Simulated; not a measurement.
## Run report: GeH2BrF3, molecular dynamics (part 1 of 4)

GeH2BrF3, computed with RKS B3LYP/def2-SVP.

It belongs to a series of runs on one base structure; here: dynamics from the highest image of the converged band. Figures and captions count atoms from 1; the log counts them from 0 in places.

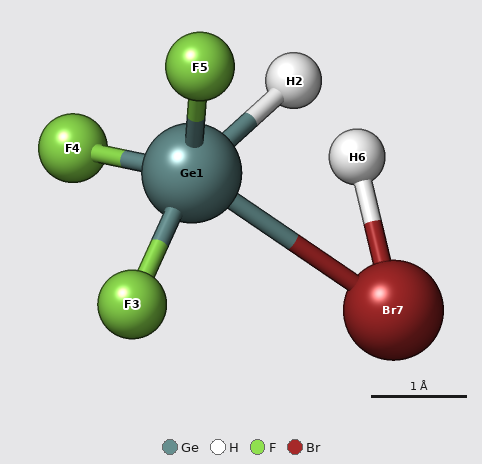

**Figure 1.** The structure as given in the input (ball-and-stick view, seen at a tilt; atoms are numbered from 1 in the order of the input). Sticks mark near contacts. Bond lengths as drawn: Br–Ge 2.65 Å, Br–H 1.70 Å, F–Ge 1.73 Å and Ge–H 1.71 Å.

**The input**
```yaml
crystal:
  periodic: [false, false, false]
  atoms:
    - { symbol: Ge, position_ang: [0.095894, -0.4772, -0.139563] }
    - { symbol: H, position_ang: [0.78194, 0.727022, 0.86915] }
    - { symbol: F, position_ang: [-0.995873, -1.231638, -1.244665] }
    - { symbol: F, position_ang: [-0.045133, -1.544512, 1.209066] }
    - { symbol: F, position_ang: [1.560832, -0.565963, -1.047476] }
    - { symbol: H, position_ang: [0.011226, 1.391369, 0.613075] }
    - { symbol: Br, position_ang: [-1.408886, 1.701022, -0.259585] }
basis:
  gaussian: { orbitals: def2-SVP }
hamiltonian:
  xc: b3lyp
md:
  timestep: 0.5
  n_steps: 200
  ensemble: nve
  temperature: 100.0
  initial_velocities: maxwell_boltzmann
  seed: 5838
```

Run on 2 threads of Intel Xeon (Sapphire Rapids), 16 GiB of memory available, shared host.

Command:
```bash
dft run input.yaml --threads 2 --pin off --max-ram 3072MiB --backend cpu --events-out ev --progress --plain --runs-dir out
```

**What the program printed**
```
Engine: dft, x86_64-unknown-linux-gnu
Functional definition: B3LYP
  parameter a0 = 0.2
  parameter ax = 0.72
  parameter ac = 0.81
  exchange = (1 - a0 - ax)*slater_x + ax*b88_x + a0*exact_x
  correlation = (1 - ac)*vwn_rpa_c + ac*lyp_c
1191 factors; integrals over basis functions are off by at most 3.0e-4 eV
mean field evaluation 1: about -134723.5052 eV, gradient 5.7e1 eV
mean field evaluation 2: about -134711.0265 eV, gradient 1.1e2 eV
mean field evaluation 4: about -134728.5024 eV, gradient 2.7e0 eV
mean field evaluation 8: about -134728.5268 eV, gradient 4.5e-2 eV
mean field -134728.52682157 eV, -4951.1820384172 hartree, gradient 3.7e-5 eV, S^2 0.000000; 0 other end points of the search recorded, 0 dependent functions left out
the calculation of the forces begins
reference -134728.52704357 eV, -4951.1820465756 hartree; 48, 48 occupied and 68, 68 virtual orbitals, 1191 factors
md step     0: t =     0.00 fs  T =   100.0 K  F+E_penalty+E_count = -134728.52682157 eV  E_kin = 0.064630 eV  conserved = -134728.46219157 eV  (26 SCF iters)
these checks for a lower state are left out or cut short: starts, cluster_reference, orbital_swaps, neighbouring_geometries, increment
1191 factors; integrals over basis functions are off by at most 3.0e-4 eV
mean field evaluation 16: about -134728.5157 eV, gradient 4.3e-1 eV
mean field -134728.52667918 eV, -4951.1820331844 hartree, gradient 1.4e-5 eV, S^2 0.000000; 0 other end points of the search recorded, 0 dependent functions left out
the calculation of the forces begins
reference -134728.52690135 eV, -4951.1820413491 hartree; 48, 48 occupied and 68, 68 virtual orbitals, 1191 factors
md step     1: t =     0.50 fs  T =    99.8 K  F+E_penalty+E_count = -134728.52667918 eV  E_kin = 0.064489 eV  conserved = -134728.46218981 eV  (26 SCF iters)
[... from here on the SCF iterations and repeated set-up lines of each step are left out, up to the last step ...]
md step     2: t =     1.00 fs  T =    99.0 K  F+E_penalty+E_count = -134728.52616827 eV  E_kin = 0.063983 eV  conserved = -134728.46218566 eV  (26 SCF iters)
md step     3: t =     1.50 fs  T =    97.7 K  F+E_penalty+E_count = -134728.52535319 eV  E_kin = 0.063174 eV  conserved = -134728.46217944 eV  (26 SCF iters)
md step     4: t =     2.00 fs  T =    96.2 K  F+E_penalty+E_count = -134728.52433364 eV  E_kin = 0.062163 eV  conserved = -134728.46217107 eV  (25 SCF iters)
md step     5: t =     2.50 fs  T =    94.5 K  F+E_penalty+E_count = -134728.52324199 eV  E_kin = 0.061081 eV  conserved = -134728.46216097 eV  (25 SCF iters)
md step     6: t =     3.00 fs  T =    93.0 K  F+E_penalty+E_count = -134728.52223863 eV  E_kin = 0.060089 eV  conserved = -134728.46214937 eV  (25 SCF iters)
md step     7: t =     3.50 fs  T =    91.9 K  F+E_penalty+E_count = -134728.52150865 eV  E_kin = 0.059372 eV  conserved = -134728.46213643 eV  (25 SCF iters)
md step     8: t =     4.00 fs  T =    91.5 K  F+E_penalty+E_count = -134728.52125929 eV  E_kin = 0.059137 eV  conserved = -134728.46212233 eV  (25 SCF iters)
md step     9: t =     4.50 fs  T =    92.2 K  F+E_penalty+E_count = -134728.52171804 eV  E_kin = 0.059611 eV  conserved = -134728.46210705 eV  (25 SCF iters)
md step    10: t =     5.00 fs  T =    94.4 K  F+E_penalty+E_count = -134728.52313211 eV  E_kin = 0.061042 eV  conserved = -134728.46209043 eV  (25 SCF iters)
md step    11: t =     5.50 fs  T =    98.6 K  F+E_penalty+E_count = -134728.52576893 eV  E_kin = 0.063696 eV  conserved = -134728.46207290 eV  (28 SCF iters)
md step    12: t =     6.00 fs  T =   105.0 K  F+E_penalty+E_count = -134728.52991447 eV  E_kin = 0.067860 eV  conserved = -134728.46205460 eV  (28 SCF iters)
md step    13: t =     6.50 fs  T =   114.2 K  F+E_penalty+E_count = -134728.53587098 eV  E_kin = 0.073834 eV  conserved = -134728.46203656 eV  (28 SCF iters)
md step    14: t =     7.00 fs  T =   126.8 K  F+E_penalty+E_count = -134728.54394723 eV  E_kin = 0.081928 eV  conserved = -134728.46201969 eV  (31 SCF iters)
md step    15: t =     7.50 fs  T =   143.0 K  F+E_penalty+E_count = -134728.55444159 eV  E_kin = 0.092435 eV  conserved = -134728.46200647 eV  (31 SCF iters)
md step    16: t =     8.00 fs  T =   163.4 K  F+E_penalty+E_count = -134728.56760936 eV  E_kin = 0.105608 eV  conserved = -134728.46200113 eV  (30 SCF iters)
md step    17: t =     8.50 fs  T =   188.1 K  F+E_penalty+E_count = -134728.58360888 eV  E_kin = 0.121600 eV  conserved = -134728.46200883 eV  (31 SCF iters)
md step    18: t =     9.00 fs  T =   217.2 K  F+E_penalty+E_count = -134728.60242571 eV  E_kin = 0.140389 eV  conserved = -134728.46203661 eV  (30 SCF iters)
md step    19: t =     9.50 fs  T =   250.2 K  F+E_penalty+E_count = -134728.62377358 eV  E_kin = 0.161681 eV  conserved = -134728.46209269 eV  (28 SCF iters)
md step    20: t =    10.00 fs  T =   285.9 K  F+E_penalty+E_count = -134728.64698622 eV  E_kin = 0.184802 eV  conserved = -134728.46218377 eV  (29 SCF iters)
md step    21: t =    10.50 fs  T =   322.8 K  F+E_penalty+E_count = -134728.67093328 eV  E_kin = 0.208623 eV  conserved = -134728.46231027 eV  (30 SCF iters)
md step    22: t =    11.00 fs  T =   358.3 K  F+E_penalty+E_count = -134728.69402183 eV  E_kin = 0.231560 eV  conserved = -134728.46246163 eV  (30 SCF iters)
md step    23: t =    11.50 fs  T =   389.5 K  F+E_penalty+E_count = -134728.71436324 eV  E_kin = 0.251749 eV  conserved = -134728.46261385 eV  (30 SCF iters)
md step    24: t =    12.00 fs  T =   413.8 K  F+E_penalty+E_count = -134728.73016372 eV  E_kin = 0.267441 eV  conserved = -134728.46272261 eV  (30 SCF iters)
md step    25: t =    12.50 fs  T =   429.6 K  F+E_penalty+E_count = -134728.74035879 eV  E_kin = 0.277622 eV  conserved = -134728.46273669 eV  (30 SCF iters)
md step    26: t =    13.00 fs  T =   437.4 K  F+E_penalty+E_count = -134728.74533237 eV  E_kin = 0.282713 eV  conserved = -134728.46261925 eV  (30 SCF iters)
md step    27: t =    13.50 fs  T =   441.0 K  F+E_penalty+E_count = -134728.74740220 eV  E_kin = 0.285027 eV  conserved = -134728.46237542 eV  (30 SCF iters)
md step    28: t =    14.00 fs  T =   446.5 K  F+E_penalty+E_count = -134728.75067352 eV  E_kin = 0.288603 eV  conserved = -134728.46207017 eV  (30 SCF iters)
md step    29: t =    14.50 fs  T =   461.4 K  F+E_penalty+E_count = -134728.76003219 eV  E_kin = 0.298219 eV  conserved = -134728.46181284 eV  (30 SCF iters)
md step    30: t =    15.00 fs  T =   491.7 K  F+E_penalty+E_count = -134728.77951135 eV  E_kin = 0.317800 eV  conserved = -134728.46171099 eV  (30 SCF iters)
md step    31: t =    15.50 fs  T =   539.9 K  F+E_penalty+E_count = -134728.81072901 eV  E_kin = 0.348915 eV  conserved = -134728.46181358 eV  (29 SCF iters)
md step    32: t =    16.00 fs  T =   603.6 K  F+E_penalty+E_count = -134728.85219250 eV  E_kin = 0.390105 eV  conserved = -134728.46208741 eV  (30 SCF iters)
md step    33: t =    16.50 fs  T =   676.7 K  F+E_penalty+E_count = -134728.89980329 eV  E_kin = 0.437363 eV  conserved = -134728.46244067 eV  (30 SCF iters)
md step    34: t =    17.00 fs  T =   751.1 K  F+E_penalty+E_count = -134728.94823131 eV  E_kin = 0.485461 eV  conserved = -134728.46277070 eV  (30 SCF iters)
md step    35: t =    17.50 fs  T =   819.2 K  F+E_penalty+E_count = -134728.99246312 eV  E_kin = 0.529459 eV  conserved = -134728.46300424 eV  (31 SCF iters)
md step    36: t =    18.00 fs  T =   875.5 K  F+E_penalty+E_count = -134729.02892994 eV  E_kin = 0.565818 eV  conserved = -134728.46311200 eV  (31 SCF iters)
md step    37: t =    18.50 fs  T =   917.3 K  F+E_penalty+E_count = -134729.05598417 eV  E_kin = 0.592883 eV  conserved = -134728.46310151 eV  (31 SCF iters)
md step    38: t =    19.00 fs  T =   945.1 K  F+E_penalty+E_count = -134729.07382010 eV  E_kin = 0.610821 eV  conserved = -134728.46299931 eV  (27 SCF iters)
md step    39: t =    19.50 fs  T =   961.2 K  F+E_penalty+E_count = -134729.08408158 eV  E_kin = 0.621243 eV  conserved = -134728.46283814 eV  (30 SCF iters)
md step    40: t =    20.00 fs  T =   969.7 K  F+E_penalty+E_count = -134729.08935711 eV  E_kin = 0.626708 eV  conserved = -134728.46264938 eV  (31 SCF iters)
md step    41: t =    20.50 fs  T =   975.1 K  F+E_penalty+E_count = -134729.09267406 eV  E_kin = 0.630212 eV  conserved = -134728.46246239 eV  (31 SCF iters)
md step    42: t =    21.00 fs  T =   982.1 K  F+E_penalty+E_count = -134729.09703038 eV  E_kin = 0.634729 eV  conserved = -134728.46230184 eV  (30 SCF iters)
md step    43: t =    21.50 fs  T =   994.6 K  F+E_penalty+E_count = -134729.10500005 eV  E_kin = 0.642814 eV  conserved = -134728.46218565 eV  (30 SCF iters)
md step    44: t =    22.00 fs  T =  1015.5 K  F+E_penalty+E_count = -134729.11843882 eV  E_kin = 0.656314 eV  conserved = -134728.46212505 eV  (30 SCF iters)
md step    45: t =    22.50 fs  T =  1046.2 K  F+E_penalty+E_count = -134729.13829154 eV  E_kin = 0.676164 eV  conserved = -134728.46212803 eV  (29 SCF iters)
md step    46: t =    23.00 fs  T =  1086.6 K  F+E_penalty+E_count = -134729.16447813 eV  E_kin = 0.702286 eV  conserved = -134728.46219165 eV  (29 SCF iters)
md step    47: t =    23.50 fs  T =  1135.0 K  F+E_penalty+E_count = -134729.19589016 eV  E_kin = 0.733579 eV  conserved = -134728.46231147 eV  (30 SCF iters)
md step    48: t =    24.00 fs  T =  1188.3 K  F+E_penalty+E_count = -134729.23048434 eV  E_kin = 0.768012 eV  conserved = -134728.46247231 eV  (30 SCF iters)
md step    49: t =    24.50 fs  T =  1242.3 K  F+E_penalty+E_count = -134729.26553104 eV  E_kin = 0.802883 eV  conserved = -134728.46264775 eV  (30 SCF iters)
md step    50: t =    25.00 fs  T =  1292.3 K  F+E_penalty+E_count = -134729.29803612 eV  E_kin = 0.835237 eV  conserved = -134728.46279916 eV  (30 SCF iters)
md step    51: t =    25.50 fs  T =  1334.4 K  F+E_penalty+E_count = -134729.32532414 eV  E_kin = 0.862439 eV  conserved = -134728.46288542 eV  (29 SCF iters)
md step    52: t =    26.00 fs  T =  1365.9 K  F+E_penalty+E_count = -134729.34566571 eV  E_kin = 0.882787 eV  conserved = -134728.46287852 eV  (30 SCF iters)
md step    53: t =    26.50 fs  T =  1386.3 K  F+E_penalty+E_count = -134729.35874786 eV  E_kin = 0.895977 eV  conserved = -134728.46277112 eV  (29 SCF iters)
md step    54: t =    27.00 fs  T =  1397.5 K  F+E_penalty+E_count = -134729.36577811 eV  E_kin = 0.903182 eV  conserved = -134728.46259569 eV  (30 SCF iters)
md step    55: t =    27.50 fs  T =  1402.8 K  F+E_penalty+E_count = -134729.36902276 eV  E_kin = 0.906603 eV  conserved = -134728.46241936 eV  (30 SCF iters)
md step    56: t =    28.00 fs  T =  1405.8 K  F+E_penalty+E_count = -134729.37085344 eV  E_kin = 0.908537 eV  conserved = -134728.46231609 eV  (30 SCF iters)
md step    57: t =    28.50 fs  T =  1408.6 K  F+E_penalty+E_count = -134729.37269435 eV  E_kin = 0.910367 eV  conserved = -134728.46232782 eV  (26 SCF iters)
md step    58: t =    29.00 fs  T =  1411.1 K  F+E_penalty+E_count = -134729.37443281 eV  E_kin = 0.911996 eV  conserved = -134728.46243694 eV  (29 SCF iters)
md step    59: t =    29.50 fs  T =  1411.3 K  F+E_penalty+E_count = -134729.37467073 eV  E_kin = 0.912096 eV  conserved = -134728.46257425 eV  (29 SCF iters)
md step    60: t =    30.00 fs  T =  1406.5 K  F+E_penalty+E_count = -134729.37169786 eV  E_kin = 0.909038 eV  conserved = -134728.46265990 eV  (29 SCF iters)
md step    61: t =    30.50 fs  T =  1395.6 K  F+E_penalty+E_count = -134729.36461907 eV  E_kin = 0.901972 eV  conserved = -134728.46264721 eV  (29 SCF iters)
md step    62: t =    31.00 fs  T =  1379.3 K  F+E_penalty+E_count = -134729.35400838 eV  E_kin = 0.891468 eV  conserved = -134728.46254055 eV  (30 SCF iters)
md step    63: t =    31.50 fs  T =  1360.7 K  F+E_penalty+E_count = -134729.34180610 eV  E_kin = 0.879418 eV  conserved = -134728.46238835 eV  (29 SCF iters)
md step    64: t =    32.00 fs  T =  1343.6 K  F+E_penalty+E_count = -134729.33060247 eV  E_kin = 0.868353 eV  conserved = -134728.46224970 eV  (30 SCF iters)
md step    65: t =    32.50 fs  T =  1331.6 K  F+E_penalty+E_count = -134729.32275081 eV  E_kin = 0.860586 eV  conserved = -134728.46216497 eV  (29 SCF iters)
md step    66: t =    33.00 fs  T =  1326.9 K  F+E_penalty+E_count = -134729.31973495 eV  E_kin = 0.857588 eV  conserved = -134728.46214659 eV  (29 SCF iters)
md step    67: t =    33.50 fs  T =  1330.4 K  F+E_penalty+E_count = -134729.32198584 eV  E_kin = 0.859809 eV  conserved = -134728.46217733 eV  (31 SCF iters)
md step    68: t =    34.00 fs  T =  1341.3 K  F+E_penalty+E_count = -134729.32911546 eV  E_kin = 0.866887 eV  conserved = -134728.46222891 eV  (31 SCF iters)
md step    69: t =    34.50 fs  T =  1358.6 K  F+E_penalty+E_count = -134729.34033063 eV  E_kin = 0.878052 eV  conserved = -134728.46227881 eV  (46 SCF iters)
md step    70: t =    35.00 fs  T =  1380.9 K  F+E_penalty+E_count = -134729.35478971 eV  E_kin = 0.892473 eV  conserved = -134728.46231661 eV  (46 SCF iters)
md step    71: t =    35.50 fs  T =  1407.1 K  F+E_penalty+E_count = -134729.37177266 eV  E_kin = 0.909427 eV  conserved = -134728.46234561 eV  (45 SCF iters)
md step    72: t =    36.00 fs  T =  1436.3 K  F+E_penalty+E_count = -134729.39064768 eV  E_kin = 0.928270 eV  conserved = -134728.46237798 eV  (46 SCF iters)
md step    73: t =    36.50 fs  T =  1467.3 K  F+E_penalty+E_count = -134729.41071328 eV  E_kin = 0.948288 eV  conserved = -134728.46242547 eV  (35 SCF iters)
md step    74: t =    37.00 fs  T =  1498.6 K  F+E_penalty+E_count = -134729.43103967 eV  E_kin = 0.968547 eV  conserved = -134728.46249250 eV  (46 SCF iters)
md step    75: t =    37.50 fs  T =  1528.5 K  F+E_penalty+E_count = -134729.45042278 eV  E_kin = 0.987853 eV  conserved = -134728.46256996 eV  (45 SCF iters)
md step    76: t =    38.00 fs  T =  1554.9 K  F+E_penalty+E_count = -134729.46753771 eV  E_kin = 1.004904 eV  conserved = -134728.46263386 eV  (46 SCF iters)
md step    77: t =    38.50 fs  T =  1576.2 K  F+E_penalty+E_count = -134729.48131530 eV  E_kin = 1.018666 eV  conserved = -134728.46264924 eV  (46 SCF iters)
md step    78: t =    39.00 fs  T =  1592.0 K  F+E_penalty+E_count = -134729.49147190 eV  E_kin = 1.028890 eV  conserved = -134728.46258204 eV  (46 SCF iters)
md step    79: t =    39.50 fs  T =  1603.9 K  F+E_penalty+E_count = -134729.49900230 eV  E_kin = 1.036582 eV  conserved = -134728.46241998 eV  (43 SCF iters)
md step    80: t =    40.00 fs  T =  1615.6 K  F+E_penalty+E_count = -134729.50633601 eV  E_kin = 1.044144 eV  conserved = -134728.46219172 eV  (42 SCF iters)
md step    81: t =    40.50 fs  T =  1632.2 K  F+E_penalty+E_count = -134729.51687341 eV  E_kin = 1.054901 eV  conserved = -134728.46197272 eV  (43 SCF iters)
md step    82: t =    41.00 fs  T =  1658.6 K  F+E_penalty+E_count = -134729.53384213 eV  E_kin = 1.071980 eV  conserved = -134728.46186168 eV  (41 SCF iters)
md step    83: t =    41.50 fs  T =  1697.2 K  F+E_penalty+E_count = -134729.55883372 eV  E_kin = 1.096901 eV  conserved = -134728.46193260 eV  (42 SCF iters)
md step    84: t =    42.00 fs  T =  1746.2 K  F+E_penalty+E_count = -134729.59072965 eV  E_kin = 1.128541 eV  conserved = -134728.46218878 eV  (41 SCF iters)
md step    85: t =    42.50 fs  T =  1799.7 K  F+E_penalty+E_count = -134729.62567407 eV  E_kin = 1.163121 eV  conserved = -134728.46255268 eV  (41 SCF iters)
md step    86: t =    43.00 fs  T =  1849.5 K  F+E_penalty+E_count = -134729.65822949 eV  E_kin = 1.195327 eV  conserved = -134728.46290260 eV  (41 SCF iters)
md step    87: t =    43.50 fs  T =  1887.8 K  F+E_penalty+E_count = -134729.68319987 eV  E_kin = 1.220075 eV  conserved = -134728.46312488 eV  (41 SCF iters)
md step    88: t =    44.00 fs  T =  1909.6 K  F+E_penalty+E_count = -134729.69732944 eV  E_kin = 1.234171 eV  conserved = -134728.46315857 eV  (41 SCF iters)
md step    89: t =    44.50 fs  T =  1914.3 K  F+E_penalty+E_count = -134729.70024458 eV  E_kin = 1.237239 eV  conserved = -134728.46300594 eV  (41 SCF iters)
md step    90: t =    45.00 fs  T =  1905.8 K  F+E_penalty+E_count = -134729.69443861 eV  E_kin = 1.231718 eV  conserved = -134728.46272028 eV  (34 SCF iters)
md step    91: t =    45.50 fs  T =  1890.9 K  F+E_penalty+E_count = -134729.68445372 eV  E_kin = 1.222068 eV  conserved = -134728.46238576 eV  (46 SCF iters)
md step    92: t =    46.00 fs  T =  1877.6 K  F+E_penalty+E_count = -134729.67559261 eV  E_kin = 1.213503 eV  conserved = -134728.46208972 eV  (45 SCF iters)
md step    93: t =    46.50 fs  T =  1873.2 K  F+E_penalty+E_count = -134729.67256462 eV  E_kin = 1.210666 eV  conserved = -134728.46189907 eV  (27 SCF iters)
md step    94: t =    47.00 fs  T =  1882.4 K  F+E_penalty+E_count = -134729.67843379 eV  E_kin = 1.216589 eV  conserved = -134728.46184509 eV  (27 SCF iters)
md step    95: t =    47.50 fs  T =  1906.5 K  F+E_penalty+E_count = -134729.69411593 eV  E_kin = 1.232197 eV  conserved = -134728.46191930 eV  (27 SCF iters)
md step    96: t =    48.00 fs  T =  1944.0 K  F+E_penalty+E_count = -134729.71848082 eV  E_kin = 1.256395 eV  conserved = -134728.46208579 eV  (27 SCF iters)
md step    97: t =    48.50 fs  T =  1990.7 K  F+E_penalty+E_count = -134729.74889601 eV  E_kin = 1.286599 eV  conserved = -134728.46229676 eV  (27 SCF iters)
md step    98: t =    49.00 fs  T =  2041.5 K  F+E_penalty+E_count = -134729.78194942 eV  E_kin = 1.319436 eV  conserved = -134728.46251334 eV  (27 SCF iters)
md step    99: t =    49.50 fs  T =  2090.9 K  F+E_penalty+E_count = -134729.81408511 eV  E_kin = 1.351376 eV  conserved = -134728.46270901 eV  (27 SCF iters)
md step   100: t =    50.00 fs  T =  2134.0 K  F+E_penalty+E_count = -134729.84204797 eV  E_kin = 1.379179 eV  conserved = -134728.46286915 eV  (27 SCF iters)
md step   101: t =    50.50 fs  T =  2166.4 K  F+E_penalty+E_count = -134729.86315793 eV  E_kin = 1.400175 eV  conserved = -134728.46298249 eV  (26 SCF iters)
md step   102: t =    51.00 fs  T =  2185.5 K  F+E_penalty+E_count = -134729.87553422 eV  E_kin = 1.412504 eV  conserved = -134728.46303058 eV  (27 SCF iters)
md step   103: t =    51.50 fs  T =  2190.0 K  F+E_penalty+E_count = -134729.87839416 eV  E_kin = 1.415405 eV  conserved = -134728.46298932 eV  (45 SCF iters)
md step   104: t =    52.00 fs  T =  2181.0 K  F+E_penalty+E_count = -134729.87243172 eV  E_kin = 1.409597 eV  conserved = -134728.46283485 eV  (42 SCF iters)
md step   105: t =    52.50 fs  T =  2162.4 K  F+E_penalty+E_count = -134729.86014428 eV  E_kin = 1.397580 eV  conserved = -134728.46256425 eV  (42 SCF iters)
md step   106: t =    53.00 fs  T =  2140.8 K  F+E_penalty+E_count = -134729.84581247 eV  E_kin = 1.383594 eV  conserved = -134728.46221852 eV  (42 SCF iters)
```

Run time: the B3LYP/def2-SVP dynamics run behind this (7 atoms in its input) needed 10 min of wall time on 2 threads of Intel Xeon Platinum 8488C (Sapphire Rapids). The machine was shared with other jobs. The program was a development build.
